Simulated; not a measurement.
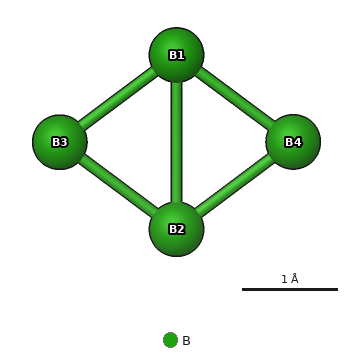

**Figure 1.** The structure as given in the input (ball-and-stick view, seen on its broad side; atoms are numbered from 1 in the order of the input). Bond lengths as drawn: B–B 1.54 to 1.84 Å.

**What a change does: geometry relaxation on B$_{4}$**

System: B$_{4}$, multiplicity 3.
Method of the first run: UKS PBE-D4/def2-TZVP.

The geometry: PBE-D4/def2-TZVP start. Text and figures count atoms from 1; the logs count them from 0 in places.

### The input, the first run
```yaml
crystal:
  periodic: [false, false, false]
  atoms:
    - {symbol: B, position_ang: [-0.510299, 0.765738, 0.043141]}
    - {symbol: B, position_ang: [0.510667, -0.765840, -0.036293]}
    - {symbol: B, position_ang: [-1.020907, -0.682363, 0.036585]}
    - {symbol: B, position_ang: [1.020539, 0.682474, -0.043432]}
basis:
  gaussian: {orbitals: def2-TZVP}
magnetization: {spin_polarized: true, initial_magnetization: 2}
hamiltonian: {xc: pbe, dispersion: d4}
scf: {lower_state_search: "off"}
output: {orbitals: {seedname: orbitals}}
relax: {f_tol: 0.02, max_steps: 100}
```

Command:
```bash
dft run in.yaml --threads 4 --pin off --events-out ev --progress --plain --max-ram 3916MiB
```

Hardware: 4 threads of Arm Neoverse V2, 23 GiB of memory available, shared host.

### Output, shortened to warnings, some set-up lines, iterations and results (the first run)
```
[...]
mean field evaluation 1: about -2682.9284 eV, gradient 3.8e1 eV
mean field evaluation 2: about -2670.2288 eV, gradient 5.4e1 eV
mean field evaluation 4: about -2690.8754 eV, gradient 1.4e1 eV
mean field evaluation 8: about -2692.4633 eV, gradient 1.7e0 eV
mean field evaluation 16: about -2692.4756 eV, gradient 4.4e-3 eV
relax step   1: F+E_penalty+E_count = -2692.56291617 eV  Δ(F+E_penalty+E_count) = +0.000e0 eV  max|allowed force component| = 2.651e0 eV/Å  Δτ_max = 0.0000 Å  (44 SCF iters, …
relax step   2: F+E_penalty+E_count = -2692.79955416 eV  Δ(F+E_penalty+E_count) = -2.366e-1 eV  max|allowed force component| = 1.611e0 eV/Å  Δτ_max = 0.0465 Å  (23 SCF iters, …
mean field evaluation 32: about -2692.9448 eV, gradient 1.3e-4 eV
relax step   3: F+E_penalty+E_count = -2693.04894697 eV  Δ(F+E_penalty+E_count) = -2.494e-1 eV  max|allowed force component| = 4.184e-1 eV/Å  Δτ_max = 0.1243 Å  (28 SCF …
relax step   4: F+E_penalty+E_count = -2693.07104471 eV  Δ(F+E_penalty+E_count) = -2.210e-2 eV  max|allowed force component| = 1.385e-1 eV/Å  Δτ_max = 0.0681 Å  (21 SCF …
relax step   5: F+E_penalty+E_count = -2693.07608258 eV  Δ(F+E_penalty+E_count) = -5.038e-3 eV  max|allowed force component| = 1.088e-2 eV/Å  Δτ_max = 0.0228 Å  (20 SCF …
Total energy: -2693.07611743 eV, -98.9687218830 hartree
Atom 0 at    -0.627851     0.941949     0.049265 Å, force     0.007061    -0.010780    -0.002454 eV/Å
Atom 1 at     0.627892    -0.941960    -0.048437 Å, force    -0.007212     0.010876    -0.001339 eV/Å
Atom 2 at    -0.941163    -0.629237     0.036475 Å, force     0.009123     0.006082     0.001543 eV/Å
Atom 3 at     0.941122     0.629257    -0.037302 Å, force    -0.008972    -0.006179     0.002250 eV/Å
Dipole moment:    -0.000001    -0.000001     0.000000 e Å
Checks for a lower state left out: stability, starts, cluster_reference, orbital_swaps, neighbouring_geometries, increment
```

The input of the second run differs as follows (lines with − go, lines with + come):
```diff
-magnetization: {spin_polarized: true, initial_magnetization: 2}
+magnetization: {spin_polarized: true, initial_magnetization: 4}
```

What does this change do to the results?

With the same method and basis, the second run lies 24.5 kcal/mol higher. The HOMO goes from −5.45 to −5.26 eV. The LUMO goes from −5.42 to −5.72 eV. Where the LUMO lies below the HOMO, the two belong to different spins, or the levels aren't filled from the bottom.

### Output, shortened to warnings, some set-up lines, iterations and results (the second run)
```
[...]
mean field evaluation 1: about -2684.4939 eV, gradient 3.1e1 eV
mean field evaluation 2: about -2681.4135 eV, gradient 3.7e1 eV
mean field evaluation 4: about -2690.8786 eV, gradient 5.7e-1 eV
mean field evaluation 8: about -2690.8722 eV, gradient 1.3e-1 eV
mean field evaluation 16: about -2690.8723 eV, gradient 4.4e-5 eV
relax step   1: F+E_penalty+E_count = -2690.95962526 eV  Δ(F+E_penalty+E_count) = +0.000e0 eV  max|allowed force component| = 4.950e0 eV/Å  Δτ_max = 0.0000 Å  (17 SCF iters, …
relax step   2: F+E_penalty+E_count = -2691.91613947 eV  Δ(F+E_penalty+E_count) = -9.565e-1 eV  max|allowed force component| = 1.255e0 eV/Å  Δτ_max = 0.1287 Å  (26 SCF iters, …
mean field evaluation 32: about -2691.9234 eV, gradient 2.8e-3 eV
relax step   3: F+E_penalty+E_count = -2692.00961071 eV  Δ(F+E_penalty+E_count) = -9.347e-2 eV  max|allowed force component| = 1.353e-1 eV/Å  Δτ_max = 0.0590 Å  (22 SCF …
relax step   4: F+E_penalty+E_count = -2692.01135315 eV  Δ(F+E_penalty+E_count) = -1.742e-3 eV  max|allowed force component| = 2.007e-2 eV/Å  Δτ_max = 0.0064 Å  (23 SCF …
relax step   5: F+E_penalty+E_count = -2692.01151536 eV  Δ(F+E_penalty+E_count) = -1.622e-4 eV  max|allowed force component| = 9.975e-3 eV/Å  Δτ_max = 0.0111 Å  (23 SCF …
Total energy: -2692.01155303 eV, -98.9295998628 hartree
Atom 0 at    -0.462298     0.693730     0.038741 Å, force     0.006584    -0.009942    -0.001645 eV/Å
Atom 1 at     0.462579    -0.693822    -0.033219 Å, force    -0.006701     0.009975    -0.000612 eV/Å
Atom 2 at    -1.172237    -0.783596     0.043181 Å, force     0.007847     0.005188     0.000823 eV/Å
Atom 3 at     1.171956     0.783697    -0.048702 Å, force    -0.007729    -0.005221     0.001434 eV/Å
Dipole moment:     0.000061    -0.000022     0.001206 e Å
Checks for a lower state left out: stability, starts, cluster_reference, orbital_swaps, neighbouring_geometries, increment
```

### The two runs side by side

| quantity | the first run | the second run |
| --- | --- | --- |
| outcome | converged | converged |
| total energy (hartree) | −98.968722 | −98.929600 |
| HOMO (eV) | −5.45 | −5.26 |
| LUMO (eV) | −5.42 | −5.72 |
| dipole moment (D) | 0.00 | 0.01 |
| ⟨S²⟩ | 2.029 | 6.008 |
| largest force (eV/Å) | 0.013 | 0.012 |
| basis functions | 124 | 124 |
| wall time (shared host) | 2.6 s | 2.4 s |
